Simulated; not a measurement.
A series of calculations on C5H8OS

## 1. Relaxation

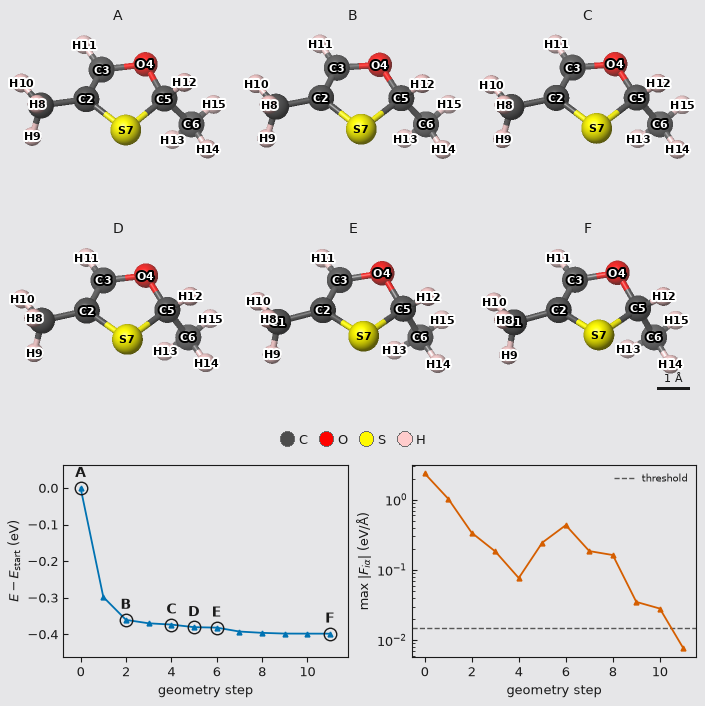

Frames of a relaxation of C$_{5}$H$_{8}$OS, marked on the history of the run. The picture is a ball-and-stick view, seen at a tilt.

The run was meant to prepare an end point of a later path (torsion) calculation, from a guessed geometry; whether the relaxed structure still is that end point isn't judged here.

All numbers below come from RKS PBE-D4/6-31G* in the program.

Input
```yaml
crystal:
  periodic: [false, false, false]
  atoms:
    - { symbol: C, position_ang: [-0.4724, -2.6218, 0.1665] }
    - { symbol: C, position_ang: [-0.072, -1.1631, 0.1595] }
    - { symbol: C, position_ang: [0.0583, -0.3777, 1.2165] }
    - { symbol: O, position_ang: [0.5883, 0.9367, 1.0827] }
    - { symbol: C, position_ang: [0.7476, 1.1578, -0.3378] }
    - { symbol: C, position_ang: [-0.0884, 2.373, -0.7614] }
    - { symbol: S, position_ang: [0.3431, -0.3194, -1.2956] }
    - { symbol: H, position_ang: [0.2824, -3.2091, -0.2908] }
    - { symbol: H, position_ang: [-1.4395, -2.6698, -0.3826] }
    - { symbol: H, position_ang: [-0.7185, -2.936, 1.1929] }
    - { symbol: H, position_ang: [-0.0964, -0.6519, 2.2807] }
    - { symbol: H, position_ang: [1.831, 1.3866, -0.4348] }
    - { symbol: H, position_ang: [-1.2062, 2.2107, -0.6067] }
    - { symbol: H, position_ang: [0.0456, 2.6099, -1.7984] }
    - { symbol: H, position_ang: [0.1753, 3.2233, -0.1613] }
basis:
  gaussian: { orbitals: "6-31G*" }
hamiltonian:
  xc: pbe
  dispersion: d4
relax:
  f_tol: 0.015
  max_steps: 40
output:
  orbitals: {}
```

Launched with:
```bash
dft run input.yaml --threads 2 --pin off --max-ram 3072MiB --backend cpu --events-out ev --progress --plain --runs-dir out
```

Question: Describe the path.

Answer: The atom that moves furthest after the best rigid fit is H13 (0.52 Å). By element the largest moves are H 0.52 Å, S 0.45 Å, O 0.30 Å, C 0.24 Å. Near-neighbour distances that change, for instance: C5–S7 1.806 → 1.871 Å, C2–S7 1.732 → 1.791 Å, C1–H8 1.060 → 1.106 Å, C3–O4 1.424 → 1.379 Å. Bond angles that change, for instance: C2–C1–H9 105.6° → 111.8°, H8–C1–H10 113.8° → 107.9°, H8–C1–H9 112.5° → 107.1°. Among other motions, torsion angles change about O4–C5 by about 20°, C5–S7 by about 20°. Over 11 geometry steps the energy falls by 0.398 eV. The largest force component goes from 2.4 to 0.0077 eV/Å. From step 0 to 2: H13 moves most (0.12 Å), energy −0.360 eV. From step 2 to 4: S and H atoms move most (0.06 Å), energy −0.013 eV. From step 4 to 5: S and H atoms move most (0.11 Å), energy −0.007 eV. From step 5 to 6: H13 moves most (0.18 Å), energy −0.001 eV. From step 6 to 11: H atoms move most (0.07 Å), energy −0.017 eV.

## 2. Relaxation

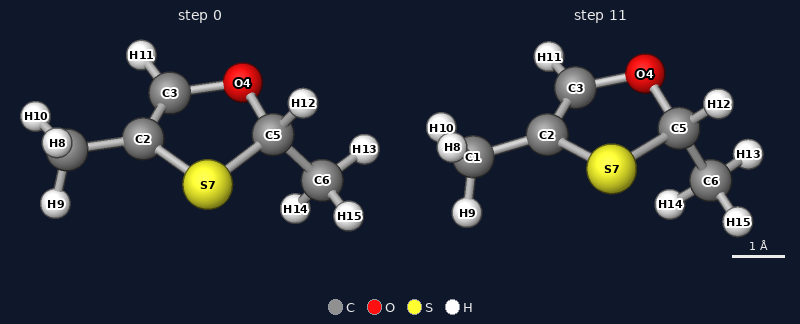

The structure of C5H8OS before (left) and after (right) a relaxation, at one scale.

The picture is a ball-and-stick view, seen from a free direction.

The run was meant to prepare an end point of a later path (torsion) calculation, from a guessed geometry; whether the relaxed structure still is that end point isn't judged here.

Computed with an electronic-structure code, RKS PBE-D4/6-31G*. Settings: no spin polarisation; force threshold 0.015 eV/Å; at most 40 steps.

What changed between the two?

The atom that moves furthest after the best rigid fit is H14 (0.51 Å). By element the largest moves are H 0.51 Å, S 0.46 Å, O 0.30 Å, C 0.23 Å. Among the contacts that change: C5–S7 1.806 → 1.871 Å, C2–S7 1.732 → 1.791 Å, C1–H8 1.060 → 1.106 Å, C3–O4 1.424 → 1.379 Å. Bond angles that change, for instance: C2–C1–H9 105.6° → 111.8°, H8–C1–H10 113.8° → 107.9°, H8–C1–H9 112.5° → 107.2°. Among other motions, torsion angles change about O4–C5 by about 20°, C5–S7 by about 20°. After 10 accepted moves (11 points after the start) the energy has fallen by 0.399 eV. Largest force component: 2.4 eV/Å at the start, 0.014 eV/Å at the end. The line search rejected the trial step at point 8 of the run, counted from 0. The run took 32 s on 2 threads of Intel(R) Xeon(R) Platinum 8488C (Sapphire Rapids) (shared host), peak memory 0.19 GiB.

## 3. Path

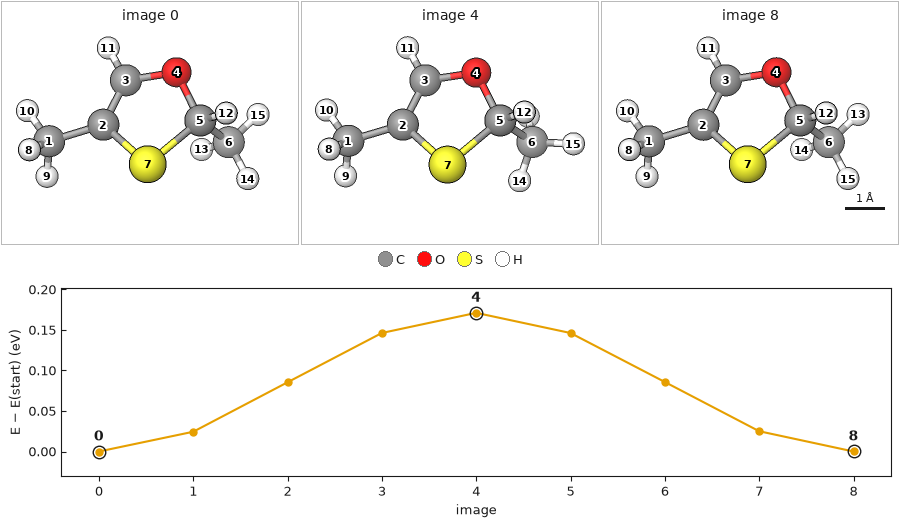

NEB run on C₅H₈OS. Images are numbered from 0 (start) to 8 (end). Style: ball-and-stick. Shown at a tilt.

Method: RKS PBE-D4/6-31G* in the program. Run with 7 movable images; climbing image; force threshold 0.03 eV/Å; iteration limit 60; starting path by image-dependent pair potential.

> Describe the mechanism and the energy profile.

The motion is a rotation about the C5–C6 bond by about 120°. No bond forms or breaks between the ends. The two ends have the same energy, and the highest point, image 4, lies 0.171 eV above the start. The band converged in 6 iterations, with a climbing image at the top.

The run took 2 min on 2 threads of Intel(R) Xeon(R) Platinum 8488C (Sapphire Rapids), with other jobs on the host, peak memory 0.2 GiB.
